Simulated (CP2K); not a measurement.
# 2-mercaptopyrimidine: bond lengths and angles

2-mercaptopyrimidine (C₄H₄N₂S), its geometry optimised with PBE in CP2K. Hydrogen atoms carry no label.

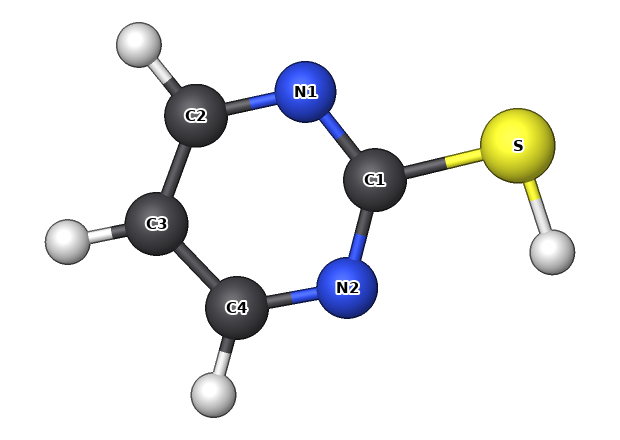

All atoms other than hydrogen lie in one plane, to within 0.01 Å. Among the bonds without hydrogen the shortest is an N–C bond with 1.342 Å, the longest an S–C bond with 1.762 Å.

| bond | length (Å) |
| --- | --- |
| S–C1 | 1.762 |
| C1–N1 | 1.349 |
| C1–N2 | 1.350 |
| N1–C2 | 1.342 |
| C2–C3 | 1.396 |
| C3–C4 | 1.396 |
| C4–N2 | 1.342 |

| angle | degrees |
| --- | --- |
| S–C1–N1 | 114.1 |
| S–C1–N2 | 118.4 |
| N1–C1–N2 | 127.5 |
| C1–N1–C2 | 115.4 |
| N1–C2–C3 | 122.7 |
| C2–C3–C4 | 116.5 |
| C3–C4–N2 | 122.8 |
| C1–N2–C4 | 115.2 |

Run time: 4.4 min on 2 threads of Arm Neoverse V2, shared host (CP2K, relaxation, PBE, C4H4N2S, 11 atoms, basis TZV2P-MOLOPT).
